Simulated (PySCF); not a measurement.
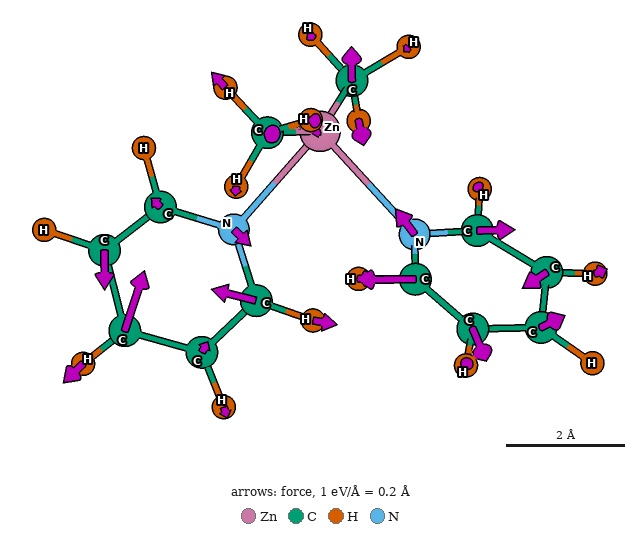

Starting geometry of C12H16N2Zn with the computed forces as purple arrows. A ball-and-stick model, seen at a tilt.

The start comes from GFN2-xTB. Its atoms were then displaced at random by about 0.03 Å.

These are results of PySCF, PBE0-D3(BJ)/def2-SVP geometry optimisation, gas phase, not measurements. 

Question: Is this structure relaxed? If not, where do the atoms go?

Answer: It isn't relaxed: the largest force vector, on a C atom, is 6.08 eV/Å. The final displacements have little in common with the starting forces (cosine between the two patterns 0.02). After 26 geometry steps the energy has fallen by 141.4 kJ/mol. An H atom moves most after the best rigid fit: 2.76 Å. Largest moves by element: H 2.76 Å, C 1.61 Å, N 0.26 Å, Zn 0.17 Å. Near-neighbour distances that change, for instance: N–Zn 2.422 → 2.261 Å, N–Zn 2.397 → 2.262 Å, C–C 1.489 → 1.393 Å, C–H 1.027 → 1.108 Å. Among the angles between lasting bonds that change: C–Zn–C 154.1° → 144.2°, H–C–H 112.9° → 105.7°, C–Zn–N 96.6° → 103.8°. Among other motions, torsion angles change about N–Zn by about 75°, C–Zn by about 30°.

Timing: the PBE0-D3(BJ)/def2-SVP geometry optimisation behind this (31 atoms in its input) took 14 min of wall time on 2 threads of Intel Xeon 6975P-C, with a peak memory of 2.9 GiB. The host was shared with other jobs, which can slow a run.
